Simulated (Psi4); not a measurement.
**CISD/pcSseg-1 run of BrF (bromine fluoride)**

What is the vertical ionisation energy of BrF (bromine fluoride) at CISD/pcSseg-1? 

Program for the calculation: Psi4 1.11.

3 further runs of the same task are left out: 1 that didn't finish, 2 set aside as unsound or not needed.

### Step 1. Starting point

BrF has 2 atoms, charge 0, and is taken as a singlet. SMILES: `FBr`. The shape is that of a GFN2-xTB optimisation.

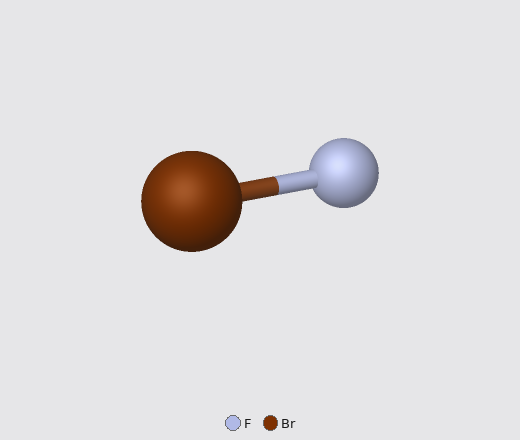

Viewed from a chosen angle; fluorine light blue, bromine brown.

### Step 2. The energy at CISD/pcSseg-1

calc.inp

```
memory 1600 MB

molecule m {
  0 1
  F      0.000000     0.000000     0.000000
  Br     0.000000     0.000000     1.799940
  units angstrom
  no_reorient
  no_com
}

set globals {
  basis pcSseg-1
  scf_type pk
  freeze_core true
}

e = energy('cisd')
```

Started as:

```sh
$ psi4 calc.inp calc.out -n 1
```

calc.out:

```text
Psi4 1.11 release

   => Loading Basis Set <=

    Name: PCSSEG-1
    Role: ORBITAL
    Keyword: BASIS

         ---------------------------------------------------------
                                   SCF
                              RHF Reference
                        1 Threads,   1525 MiB Core
         ---------------------------------------------------------

  ==> Geometry <==

    Molecular point group: c2v
    Full point group: C_inf_v

    Geometry (in Angstrom), charge = 0, multiplicity = 1:

       Center              X                  Y                   Z               Mass
    ------------   -----------------  -----------------  -----------------  -----------------
         F            0.000000000000     0.000000000000     0.000000000000    18.998403162730
         BR           0.000000000000     0.000000000000     1.799940000000    78.918337600000

  Running in c2v symmetry.

  Rotational constants: A = ************  B =      0.06593  C =      0.06593 [cm^-1]
  Rotational constants: A = ************  B =   1976.62013  C =   1976.62013 [MHz]
  Nuclear repulsion =   92.609098837211249

  Charge       = 0
  Multiplicity = 1
  Electrons    = 44
  Nalpha       = 22
  Nbeta        = 22

  ==> Algorithm <==

  SCF Algorithm Type is PK.
  DIIS enabled.
  MOM disabled.
  Fractional occupation disabled.
  Guess Type is SAD.
  Energy threshold   = 1.00e-08
  Density threshold  = 1.00e-08
  Integral threshold = 1.00e-12

  ==> Primary Basis <==

  Basis Set: PCSSEG-1
    Blend: PCSSEG-1
    Number of shells: 22
    Number of basis functions: 58
    Number of Cartesian functions: 62
    Spherical Harmonics?: true
    Max angular momentum: 2

  ==> Integral Setup <==

  Using in-core PK algorithm.
   Calculation information:
      Number of atoms:                   2
      Number of AO shells:              22
      Number of primitives:             46
      Number of atomic orbitals:        62
      Number of basis functions:        58

      Integral cutoff                 1.00e-12
      Number of threads:                 1

  Performing in-core PK
  Using 2929232 doubles for integral storage.
  We computed 29102 shell quartets total.
  Whereas there are 32131 unique shell quartets.

  ==> DiskJK: Disk-Based J/K Matrices <==

    J tasked:                  Yes
    K tasked:                  Yes
    wK tasked:                  No
    Memory [MiB]:             1144
    Schwarz Cutoff:          1E-12

  Minimum eigenvalue in the overlap matrix is 3.0894950277E-02.
  Reciprocal condition number of the overlap matrix is 1.0180857793E-02.
    Using symmetric orthogonalization.

  ==> Pre-Iterations <==

  SCF Guess: Superposition of Atomic Densities via on-the-fly atomic UHF (no occupation information).

   -------------------------
    Irrep   Nso     Nmo
   -------------------------
     A1        26      26
     A2         4       4
     B1        14      14
     B2        14      14
   -------------------------
    Total      58      58
   -------------------------

  ==> Iterations <==

                        Total Energy        Delta E     RMS |[F,P]|

   @RHF iter SAD: -2669.30138524072026   -2.66930e+03   0.00000e+00
   @RHF iter   1: -2671.28531822143077   -1.98393e+00   4.05010e-02 DIIS/ADIIS
   @RHF iter   2: -2671.41939405538596   -1.34076e-01   2.12048e-02 DIIS/ADIIS
   @RHF iter   3: -2671.46162186822085   -4.22278e-02   2.53631e-03 DIIS/ADIIS
   @RHF iter   4: -2671.46242183427739   -7.99966e-04   4.20269e-04 DIIS/ADIIS
   @RHF iter   5: -2671.46248363420227   -6.17999e-05   7.26878e-05 DIIS
   @RHF iter   6: -2671.46248732031245   -3.68611e-06   1.62239e-05 DIIS
   @RHF iter   7: -2671.46248757091598   -2.50604e-07   5.03210e-06 DIIS
   @RHF iter   8: -2671.46248760279514   -3.18792e-08   1.55294e-06 DIIS
   @RHF iter   9: -2671.46248760570188   -2.90675e-09   2.44592e-07 DIIS
   @RHF iter  10: -2671.46248760578055   -7.86713e-11   4.42553e-08 DIIS
   @RHF iter  11: -2671.46248760578101   -4.54747e-13   4.31151e-09 DIIS
  Energy and wave function converged.

  ==> Post-Iterations <==

    Orbital Energies [Eh]
    ---------------------

    Doubly Occupied:

       1A1  -490.019100     2A1   -65.159244     3A1   -58.568136
       1B1   -58.564853     1B2   -58.564853     4A1   -26.322545
       5A1    -9.885401     6A1    -7.532699     2B1    -7.516996
       2B2    -7.516996     7A1    -3.280912     3B2    -3.273463
       3B1    -3.273463     8A1    -3.254049     1A2    -3.254049
       9A1    -1.596414    10A1    -1.031995     4B2    -0.688572
       4B1    -0.688572    11A1    -0.653784     5B2    -0.459863
       5B1    -0.459863

    Virtual:

      12A1     0.021010    13A1     0.496275    14A1     0.602261
       2A2     0.602261     6B1     0.614140     6B2     0.614140
      15A1     0.690538     7B2     0.746761     7B1     0.746761
      16A1     0.819462     8B1     1.287623     8B2     1.287623
      17A1     1.330580    18A1     2.225423     9B2     2.730420
       9B1     2.730420    19A1     2.765636     3A2     2.765636
      20A1     2.911359     4A2     2.911359    21A1     2.935401
      10B2     3.036669    10B1     3.036669    22A1     3.134938
      11B2     7.361943    11B1     7.361943    23A1     7.499910
      12B1     7.586346    12B2     7.586346    24A1     7.653092
      13B1    41.818179    13B2    41.818179    25A1    41.888404
      14B2   187.640309    14B1   187.640309    26A1   187.695877

    Final Occupation by Irrep:
             A1    A2    B1    B2
    DOCC [    11,    1,    5,    5 ]
    NA   [    11,    1,    5,    5 ]
    NB   [    11,    1,    5,    5 ]

  @RHF Final Energy: -2671.46248760578101

   => Energetics <=

    Nuclear Repulsion Energy =             92.6090988372112491
    One-Electron Energy =               -3905.0115309608072494
    Two-Electron Energy =                1140.9399445178153201
    Total Energy =                      -2671.4624876057805523

Computation Completed

Properties will be evaluated at   0.000000,   0.000000,   0.000000 [a0]

Properties computed using the SCF density matrix

 Multipole Moments:

 ------------------------------------------------------------------------------------
     Multipole            Electronic (a.u.)      Nuclear  (a.u.)        Total (a.u.)
 ------------------------------------------------------------------------------------

 L = 1.  Multiply by 2.5417464519 to convert [e a0] to [Debye]
 Dipole X            :          0.0000000            0.0000000            0.0000000
 Dipole Y            :          0.0000000            0.0000000            0.0000000
 Dipole Z            :       -118.2184789          119.0487775            0.8302986
 Magnitude           :                                                    0.8302986

 ------------------------------------------------------------------------------------

	total time  =          1 seconds =       0.02 minutes
 MINTS: Wrapper to libmints.

   Calculation information:
      Number of threads:                 1
      Number of atoms:                   2
      Number of AO shells:              22
      Number of SO shells:              22
      Number of primitives:             46
      Number of atomic orbitals:        62
      Number of basis functions:        58

      Number of irreps:                  4
      Integral cutoff                 1.00e-12
      Number of functions per irrep: [  26    4   14   14 ]

 OEINTS: Overlap, kinetic, potential, dipole, and quadrupole integrals
         stored in file 35.

      Computing two-electron integrals...done
      Computed 277411 non-zero two-electron integrals.
        Stored in file 33.

        ==> Transform all two-electron integrals <==

	Presorting SO-basis two-electron integrals.
	Sorting File: SO Ints (nn|nn) nbuckets = 1
	Constructing frozen core operators
	Starting first half-transformation.
	Sorting half-transformed integrals.
	First half integral transformation complete.
	Starting second half-transformation.
	Two-electron integral transformation complete.

	total time  =          0 seconds =       0.00 minutes

        **********************************************************
        *                                                        *
        *                   CCSD Integral Sort                   *
        *                                                        *
        **********************************************************

        CC integral sort will use                     20.30 mb

        Number of (ab|cd) temporary files:                2
        Number of (ab|ci) temporary files:                3
        Starting temporary file number:                 270

        Initial sort........done.

        Sort (IJ|KL)........done.
        Sort (IJ|KA) 1/2....done.
        Sort (IJ|KA) 2/2....done.
        Sort (IA|JB)........done.
        Sort (IJ|AB)........done.
        Sort (IA|BC) 1/3....done.
        Sort (IA|BC) 2/3....done.
        Sort (IA|BC) 3/3....done.
        Sort (AB|CD) 1/2....done.
        Sort (AB|CD) 2/2....done.

	total time  =          0 seconds =       0.00 minutes

        *******************************************************
        *                                                     *
        *                        CISD                         *
        *      Singles Doubles Configuration Interaction      *
        *                                                     *
        *                                                     *
        *******************************************************

  ==> Input parameters <==

        Freeze core orbitals?                 yes
        Use frozen natural orbitals?           no
        r_convergence:                  1.000e-07
        e_convergence:                  1.000e-06
        Number of DIIS vectors:                 8
        Number of frozen core orbitals:        10
        Number of active occupied orbitals:    12
        Number of active virtual orbitals:     36
        Number of frozen virtual orbitals:      0

  ==> Memory <==

        available memory =                           1525.88 mb
        minimum memory requirements for QCISD =         4.30 mb
        (T) algorithm:                                  3.39 mb (low-memory)
        memory requirements for QCISD(T) =              3.39 mb

  ==> Define tiling <==

        v(ab,cd) diagrams will be evaluated in   1 blocks.
        v(ab,ci) diagrams will be evaluated in   1 blocks over ov2.
        v(ab,ci) diagrams will be evaluated in   1 blocks over ov.

  Allocate cpu memory (     8.58 mb).....done.
  Initialize cpu memory..................done.

  Begin CISD iterations

   Iter  DIIS          Energy       d(Energy)          |d(T)|     time
      0   0 1   -0.4306371050   -0.4306371050    0.2815801333        0
      1   1 1   -0.3850895212    0.0455475837    0.0514684257        0
      2   2 1   -0.3980483496   -0.0129588284    0.0158377015        0
      3   3 1   -0.3987996711   -0.0007513215    0.0039760210        0
      4   4 1   -0.3988746257   -0.0000749546    0.0012822638        0
      5   5 1   -0.3988815264   -0.0000069006    0.0003364625        0
      6   6 1   -0.3988819800   -0.0000004536    0.0000906306        0
      7   7 1   -0.3988820169   -0.0000000369    0.0000249134        0
      8   8 1   -0.3988820194   -0.0000000025    0.0000076773        0
      9   8 2   -0.3988820196   -0.0000000002    0.0000024433        0
     10   8 3   -0.3988820196   -0.0000000000    0.0000007821        0
     11   8 4   -0.3988820196   -0.0000000000    0.0000002012        0
     12   8 5   -0.3988820196   -0.0000000000    0.0000000448        0

  CISD iterations converged!

  CISD variational energy:      -0.398882019613
  CISD transition energy:       -0.398882019190

        OS SCS-MP2 correlation energy:          -0.364576360140
        SS SCS-MP2 correlation energy:          -0.042274490514
        SCS-MP2 correlation energy:             -0.406850850654
      * SCS-MP2 total energy:                -2671.869338456435

        OS MP2 correlation energy:              -0.303813633450
        SS MP2 correlation energy:              -0.126823471542
        MP2 correlation energy:                 -0.430637104992
      * MP2 total energy:                    -2671.893124710773

        OS CISD correlation energy:             -0.292560017318
        SS CISD correlation energy:             -0.106322001872
        CISD correlation energy:                -0.398882019613
      * CISD total energy:                   -2671.861369625394

  Total time for CISD iterations:       0.27 s (user)
                                        0.21 s (system)
                                           0 s (total)

  Time per iteration:                   0.02 s (user)
                                        0.02 s (system)
                                        0.00 s (total)

	total time  =          0 seconds =       0.00 minutes

    Psi4 run time: 0:00:01.64
```

It took 2.6 s on 1 thread of Intel Xeon 6975P-C (Granite Rapids), shared host; peak memory 0.22 GiB.

(Part 1 of 2 ends here.)
